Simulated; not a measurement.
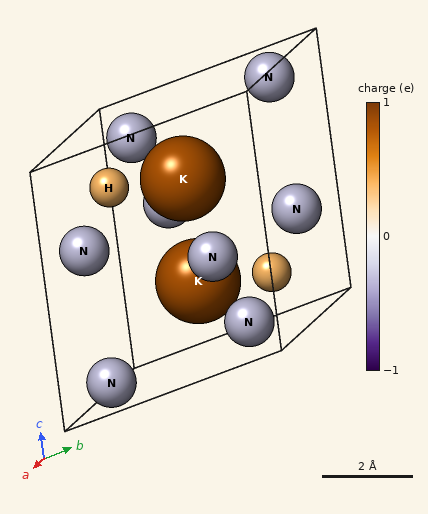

Spheres-only representation of a periodic structure, projected slightly off an axis. One simulation cell is framed, with atoms on its boundary repeated. The atoms of this KHN4 cell are coloured by their Bader charge.

Level of theory and settings: unnamed code, DFT, PAW plane waves, r2SCAN, a kinetic-energy cutoff of 500 eV, 6×6×6 k-mesh, Fermi-Dirac smearing of 0.1 eV, no spin polarisation. The pressure of the cell is -13 GPa.

> Which way does the charge move?

Most positive: K; most negative: N. Charges: about K +0.8 e; H +0.4 e; N -0.3 e.

The model is a generated cell, made by putting these elements into a known structure type (the compound may or may not exist in this form); its atoms and cell weren't optimised. It was the input of a calculation with the program.

At this level of theory the cell isn't at rest (stretched, at -13 GPa and force components up to 2.1 eV/Å), so its distances can differ from those at equilibrium, the more so the softer the solid.

Timing: the run behind this (12 atoms in its input) took 3.2 min on one thread (processor not recorded). The program was a development build.
